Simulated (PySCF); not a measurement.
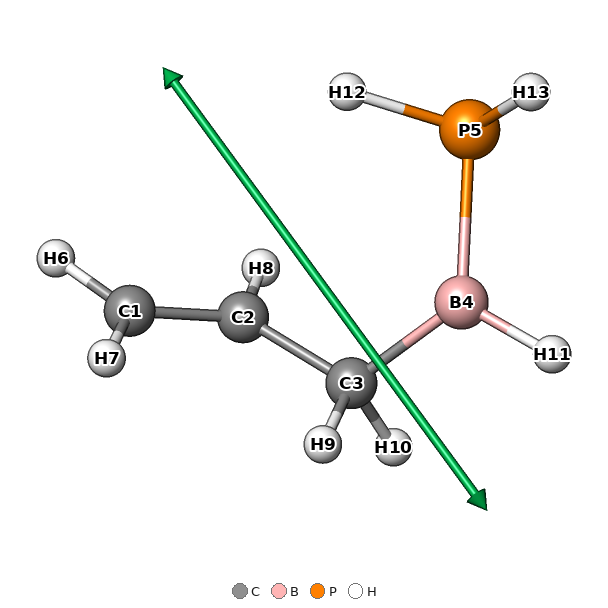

The double arrow shows the direction of the transition dipole to excited singlet state 9 (its length means nothing). The computed structure is the end point of a PBE0-D3(BJ)/def2-SVP optimisation. No frequency run is at hand to confirm it as a minimum. Level of theory: TDDFT CAM-B3LYP/def2-SVPD, vertical, gas phase, core orbitals frozen in the response (PySCF 2.14.0).

Question. Give its energy, strength and character.

Answer. 7.39 eV (168 nm), oscillator strength 0.037, of mixed character, with the largest part HOMO−1 → LUMO+2 (weight 0.33); transition dipole 1.16 D.

Timing: the TDDFT CAM-B3LYP/def2-SVPD run behind this (13 atoms in its input) took 64 s (wall time) on one thread of Intel Xeon 6975P-C, with a peak memory of 0.88 GiB. The host was shared, so the time is rough.
